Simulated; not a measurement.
## Geometry relaxation, with input and output: CuSi16 (charge +1) (part 3 of 3)

CuSi16 (defect cell, 17 atoms in the cell, total charge +1); DFT PBE-D3(BJ), scalar-relativistic, plane waves, PAW, PAW set soft_1, no spin polarisation; cutoff 420 eV, 2×2×2 k-mesh, Gaussian smearing of 0.05 eV. It belongs to a series of runs on one base structure; here: end point A relaxed.

Geometry of the input (Å; fractional positions):
```
0.0000  5.4300  5.4300
5.4300  0.0000  5.4300
5.4300  5.4300  0.0000
Si 0.0000  0.0000  0.0000
Si 0.1250  0.1250  0.1250
Si -0.0000  0.0000  0.5000
Si 0.1250  0.1250  0.6250
Si -0.0000  0.5000  0.0000
Si 0.1250  0.6250  0.1250
Si -0.0000  0.5000  0.5000
Si 0.1250  0.6250  0.6250
Si 0.5000  -0.0000  0.0000
Si 0.6250  0.1250  0.1250
Si 0.5000  0.0000  0.5000
Si 0.6250  0.1250  0.6250
Si 0.5000  0.5000  0.0000
Si 0.6250  0.6250  0.1250
Si 0.5000  0.5000  0.5000
Si 0.6250  0.6250  0.6250
Cu 0.7487  0.2549  0.7449
```

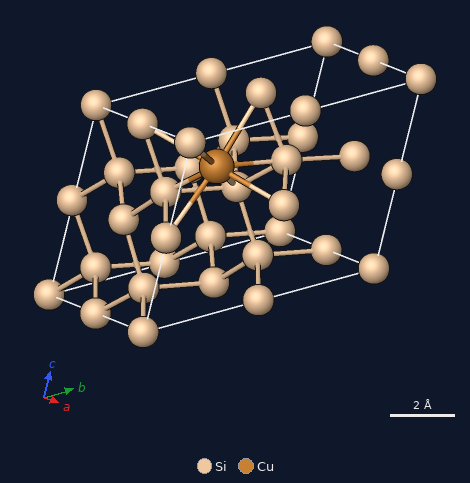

*The geometry at step 6 of the log (ball-and-stick view of the cell of the calculation, seen slightly off an axis).*

**Trajectory as extended XYZ, continued**
```
17
Lattice="0.0000 5.4300 5.4300 5.4300 0.0000 5.4300 5.4300 5.4300 0.0000" Properties=species:S:1:pos:R:3:forces:R:3 step=2 energy=-16808.18613
Si   -0.0008    0.0198    0.0000   -0.0037   0.0579   0.0099
Si    1.3669    1.3497    1.3660   -0.0303   0.0511  -0.0422
Si    2.6951    2.7159   -0.0014   -0.0785  -0.0135   0.0032
Si    4.0582    4.0886    1.3709   -0.1094   0.1462   0.0889
Si    2.7151    0.0030    2.7133    0.0002  -0.0108   0.0062
Si    4.0622    1.3487    4.0613    0.0334   0.0543   0.0214
Si    5.4314    2.7151    2.7351    0.0070  -0.0174   0.0909
Si    6.7999    4.0863    4.0593   -0.0385  -0.0172   0.0263
Si   -0.0014    2.7151    2.6952   -0.0065  -0.0174  -0.0662
Si    1.3684    4.0852    4.0606    0.0727   0.1076  -0.0925
Si    2.7148    5.4227    2.7192    0.0002  -0.0267   0.0152
Si    4.0558    6.7724    4.0547   -0.1391  -0.1021  -0.1609
Si    2.7348    2.7143    5.4313    0.0776  -0.0213   0.0167
Si    4.0614    4.0851    6.7978    0.0356  -0.0145  -0.0477
Si    5.4308    5.4096    5.4299    0.0041  -0.1013   0.0099
Si    6.8076    6.7692    6.8065    0.1821  -0.1429   0.1595
Cu    5.4290    8.1096    5.4503   -0.0070   0.0681  -0.0387
17
Lattice="0.0000 5.4300 5.4300 5.4300 0.0000 5.4300 5.4300 5.4300 0.0000" Properties=species:S:1:pos:R:3:forces:R:3 step=3 energy=-16808.19318
Si   -0.0022    0.0250    0.0004   -0.0028  -0.0081   0.0101
Si    1.3647    1.3545    1.3623    0.0008   0.0172  -0.0087
Si    2.6910    2.7166   -0.0035    0.0014  -0.0133   0.0016
Si    4.0537    4.0950    1.3745    0.0078   0.0170  -0.0257
Si    2.7153    0.0053    2.7120    0.0017  -0.0134   0.0076
Si    4.0642    1.3534    4.0619   -0.0009   0.0209  -0.0105
Si    5.4339    2.7145    2.7386    0.0111  -0.0187   0.0045
Si    6.7984    4.0872    4.0594   -0.0078   0.0145  -0.0058
Si   -0.0038    2.7144    2.6906   -0.0065  -0.0179   0.0047
Si    1.3695    4.0879    4.0586   -0.0277   0.0011   0.0102
Si    2.7147    5.4151    2.7235    0.0025  -0.0334   0.0191
Si    4.0486    6.7669    4.0465   -0.0048   0.0252  -0.0183
Si    2.7388    2.7122    5.4342    0.0009  -0.0233   0.0192
Si    4.0632    4.0857    6.7944    0.0014   0.0169  -0.0148
Si    5.4322    5.4064    5.4302    0.0074  -0.0083   0.0109
Si    6.8181    6.7604    6.8161    0.0188   0.0072   0.0049
Cu    5.4288    8.1098    5.4502   -0.0035   0.0163  -0.0090
17
Lattice="0.0000 5.4300 5.4300 5.4300 0.0000 5.4300 5.4300 5.4300 0.0000" Properties=species:S:1:pos:R:3:forces:R:3 step=4 energy=-16808.19474
Si   -0.0149    0.0406    0.0011    0.0631   0.0770  -0.0389
Si    1.3602    1.3824    1.3458   -0.0388  -0.0921   0.0449
Si    2.6895    2.7240   -0.0226    0.0349   0.0781  -0.0219
Si    4.0622    4.0990    1.3563   -0.0385  -0.0827  -0.0124
Si    2.7134    0.0230    2.7013    0.0374   0.0694  -0.0342
Si    4.0612    1.3803    4.0481   -0.0501  -0.0874   0.0327
Si    5.4566    2.7059    2.7327    0.0445   0.0739  -0.0602
Si    6.7964    4.1123    4.0435   -0.0238  -0.0588   0.0142
Si   -0.0255    2.7114    2.6821    0.0702   0.0891  -0.0383
Si    1.3366    4.0731    4.0801   -0.0841  -0.0693   0.0313
Si    2.7243    5.3500    2.7620    0.0448   0.1343  -0.0652
Si    4.0403    6.7726    4.0319   -0.0319  -0.0247   0.0515
Si    2.7376    2.6941    5.4588    0.0148   0.0887  -0.0478
Si    4.0595    4.1094    6.7794   -0.0593  -0.0682   0.0501
Si    5.4462    5.4148    5.4365    0.0523   0.1036  -0.0239
Si    6.8528    6.7372    6.8444   -0.0753  -0.0536   0.0104
Cu    5.4326    8.0804    5.4687    0.0398  -0.1771   0.1077
17
Lattice="0.0000 5.4300 5.4300 5.4300 0.0000 5.4300 5.4300 5.4300 0.0000" Properties=species:S:1:pos:R:3:forces:R:3 step=5 energy=-16808.19918
Si   -0.0101    0.0388    0.0007    0.0243   0.0157  -0.0028
Si    1.3628    1.3725    1.3518   -0.0236  -0.0088  -0.0021
Si    2.6874    2.7249   -0.0194    0.0199   0.0092   0.0065
Si    4.0594    4.0953    1.3579   -0.0359   0.0099  -0.0243
Si    2.7181    0.0208    2.7043    0.0170   0.0062   0.0021
Si    4.0625    1.3748    4.0534   -0.0273  -0.0104  -0.0056
Si    5.4518    2.7104    2.7311    0.0253   0.0015  -0.0027
Si    6.7957    4.1077    4.0454   -0.0160  -0.0039  -0.0099
Si   -0.0187    2.7138    2.6815    0.0277   0.0155  -0.0020
Si    1.3403    4.0741    4.0759   -0.0364   0.0144  -0.0228
Si    2.7238    5.3662    2.7535    0.0351   0.0275  -0.0031
Si    4.0418    6.7735    4.0369   -0.0326   0.0197  -0.0142
Si    2.7347    2.7004    5.4519    0.0209   0.0088   0.0014
Si    4.0591    4.1024    6.7820   -0.0283  -0.0065   0.0011
Si    5.4431    5.4161    5.4338    0.0293   0.0189   0.0121
Si    6.8443    6.7390    6.8399   -0.0330   0.0046  -0.0132
Cu    5.4332    8.0797    5.4691    0.0336  -0.1223   0.0795
17
Lattice="0.0000 5.4300 5.4300 5.4300 0.0000 5.4300 5.4300 5.4300 0.0000" Properties=species:S:1:pos:R:3:forces:R:3 step=6 energy=-16808.20905
Si   -0.0114    0.0564   -0.0115   -0.0275   0.0191   0.0018
Si    1.3528    1.3930    1.3371    0.0286  -0.0075   0.0008
Si    2.6854    2.7432   -0.0324   -0.0256   0.0149  -0.0074
Si    4.0700    4.0977    1.3364   -0.0368   0.0178  -0.0044
Si    2.7081    0.0376    2.6894   -0.0173   0.0156   0.0013
Si    4.0480    1.3850    4.0427    0.0226  -0.0066  -0.0015
Si    5.4630    2.7018    2.7244   -0.0234   0.0047  -0.0149
Si    6.7857    4.1214    4.0285    0.0256  -0.0170   0.0074
Si   -0.0213    2.7308    2.6736   -0.0317   0.0113  -0.0107
Si    1.3242    4.0637    4.0926    0.0233   0.0506  -0.0763
Si    2.7530    5.3345    2.7825   -0.0194   0.0164   0.0027
Si    4.0426    6.7940    4.0329   -0.0058  -0.0037  -0.0127
Si    2.7275    2.6824    5.4707   -0.0321   0.0173  -0.0078
Si    4.0429    4.1112    6.7739    0.0260  -0.0112  -0.0023
Si    5.4495    5.4184    5.4391   -0.0177   0.0350   0.0096
Si    6.8590    6.7038    6.8680    0.0303  -0.0145  -0.0015
Cu    5.4503    8.0356    5.5020    0.0809  -0.1420   0.1157
17
Lattice="0.0000 5.4300 5.4300 5.4300 0.0000 5.4300 5.4300 5.4300 0.0000" Properties=species:S:1:pos:R:3:forces:R:3 step=7 energy=-16808.20380 accepted=F
Si   -0.0326    0.1108   -0.0333   -0.2032   0.0024  -0.0917
Si    1.3327    1.4362    1.3054    0.1663   0.0169   0.0463
Si    2.6669    2.7834   -0.0728   -0.1657   0.0281  -0.0776
Si    4.0842    4.0936    1.2713    0.0842   0.0091   0.1357
Si    2.6935    0.0823    2.6596   -0.1749   0.0199  -0.0710
Si    4.0140    1.4301    4.0163    0.1816  -0.0028   0.0457
Si    5.5005    2.6782    2.6954   -0.1903  -0.0053   0.0601
Si    6.7587    4.1587    3.9821    0.1744  -0.0183   0.0939
Si   -0.0520    2.7619    2.6353   -0.1945   0.0295  -0.0621
Si    1.2376    4.0505    4.1106    0.2941   0.0529  -0.0409
Si    2.8412    5.2399    2.8743   -0.2111  -0.0434  -0.0424
Si    4.0506    6.8418    4.0357    0.1294  -0.0420   0.0414
Si    2.6886    2.6649    5.4946   -0.1029  -0.0233  -0.0499
Si    3.9983    4.1400    6.7378    0.2081   0.0026   0.0548
Si    5.4890    5.4333    5.4700   -0.1875  -0.1511  -0.0648
Si    6.9402    6.6140    6.9511    0.1643   0.0192   0.0277
Cu    5.5177    7.8909    5.6163    0.0274   0.1059  -0.0055
17
Lattice="0.0000 5.4300 5.4300 5.4300 0.0000 5.4300 5.4300 5.4300 0.0000" Properties=species:S:1:pos:R:3:forces:R:3 step=8 energy=-16808.22521
Si   -0.0327    0.0692   -0.0276   -0.0301   0.0202  -0.0228
Si    1.3339    1.4032    1.3192    0.0289  -0.0115   0.0128
Si    2.6649    2.7574   -0.0462   -0.0167   0.0229  -0.0201
Si    4.0680    4.0901    1.3110   -0.0094   0.0020   0.0141
Si    2.6924    0.0527    2.6717   -0.0239   0.0250  -0.0172
Si    4.0317    1.3996    4.0258    0.0102  -0.0215   0.0043
Si    5.4744    2.6893    2.7122   -0.0187   0.0026  -0.0069
Si    6.7718    4.1354    4.0111    0.0324  -0.0153   0.0109
Si   -0.0389    2.7451    2.6525   -0.0277   0.0231  -0.0141
Si    1.2923    4.0607    4.0889    0.0216   0.0213  -0.0302
Si    2.7990    5.3016    2.8287   -0.0336   0.0109  -0.0152
Si    4.0544    6.8240    4.0456    0.0085  -0.0182   0.0075
Si    2.7114    2.6771    5.4740   -0.0109   0.0080  -0.0132
Si    4.0269    4.1259    6.7549    0.0138  -0.0124   0.0192
Si    5.4685    5.4284    5.4555   -0.0152   0.0252  -0.0035
Si    6.9076    6.6675    6.9069    0.0066  -0.0209   0.0071
Cu    5.5034    7.9831    5.5657    0.0641  -0.0612   0.0673
17
Lattice="0.0000 5.4300 5.4300 5.4300 0.0000 5.4300 5.4300 5.4300 0.0000" Properties=species:S:1:pos:R:3:forces:R:3 step=9 energy=-16808.22800
Si   -0.0567    0.0630   -0.0511    0.0108  -0.0254   0.0230
Si    1.2998    1.4047    1.3029   -0.0217   0.0182  -0.0131
Si    2.6445    2.7627   -0.0467    0.0144  -0.0382   0.0228
Si    4.0652    4.0684    1.3037    0.0212   0.0307  -0.0184
Si    2.6535    0.0557    2.6518    0.0144  -0.0224   0.0086
Si    4.0043    1.3867    4.0073    0.0073   0.0243  -0.0060
Si    5.4736    2.6682    2.7137   -0.0137  -0.0192  -0.0056
Si    6.7560    4.1319    4.0094   -0.0267   0.0152  -0.0001
Si   -0.0529    2.7626    2.6454    0.0118  -0.0389   0.0094
Si    1.2939    4.0757    4.0623   -0.0006   0.0215   0.0084
Si    2.8494    5.3078    2.8495   -0.0023  -0.0423   0.0106
Si    4.0782    6.8456    4.0832   -0.0039   0.0501  -0.0267
Si    2.7063    2.6732    5.4663    0.0086  -0.0315   0.0163
Si    4.0070    4.1309    6.7502    0.0061   0.0228  -0.0137
Si    5.4784    5.4324    5.4767   -0.0183  -0.0315  -0.0011
Si    6.9313    6.6400    6.9308   -0.0049   0.0628  -0.0192
Cu    5.5975    8.0008    5.5944   -0.0029   0.0038   0.0047
17
Lattice="0.0000 5.4300 5.4300 5.4300 0.0000 5.4300 5.4300 5.4300 0.0000" Properties=species:S:1:pos:R:3:forces:R:3 step=10 energy=-16808.22893
Si   -0.0507    0.0636   -0.0478    0.0017   0.0190   0.0007
Si    1.3050    1.4045    1.3067    0.0032  -0.0103   0.0029
Si    2.6469    2.7594   -0.0459   -0.0033   0.0140  -0.0049
Si    4.0675    4.0744    1.2995    0.0009  -0.0160   0.0006
Si    2.6583    0.0537    2.6583    0.0057   0.0011   0.0083
Si    4.0106    1.3902    4.0100   -0.0003  -0.0104  -0.0060
Si    5.4714    2.6730    2.7112    0.0112   0.0047  -0.0002
Si    6.7541    4.1329    4.0127   -0.0022  -0.0036  -0.0064
Si   -0.0489    2.7590    2.6479   -0.0010   0.0114  -0.0042
Si    1.2951    4.0724    4.0707    0.0052  -0.0111  -0.0021
Si    2.8400    5.3010    2.8441   -0.0067   0.0098  -0.0019
Si    4.0692    6.8452    4.0708    0.0002  -0.0055   0.0010
Si    2.7126    2.6741    5.4698   -0.0135   0.0024   0.0095
Si    4.0127    4.1337    6.7534   -0.0022  -0.0025   0.0003
Si    5.4729    5.4350    5.4722    0.0146   0.0046   0.0110
Si    6.9315    6.6504    6.9278   -0.0145  -0.0128  -0.0051
Cu    5.5811    7.9879    5.5883    0.0011   0.0051  -0.0035
```

**Summary**

| quantity | value |
| --- | --- |
| outcome | converged |
| electrons treated | 82 |
| free energy | −16808.2289 eV |
| Fermi energy | 7.100 eV |
| final volume | 320.21 Å³ |
| largest force (length of the vector) at the end | 0.020 eV/Å |
| hardware | 1 thread of Arm Neoverse V1, 24 GiB of memory available, shared host |
| wall time | 68 s |
| peak memory | 0.56 GiB |

**Remarks**

The cell is charged and computed with a neutralising background, so its energy and pressure depend on the cell and aren't those of a real crystal. The k-point mesh may be coarse for a cell of this size, so the results may not be converged.
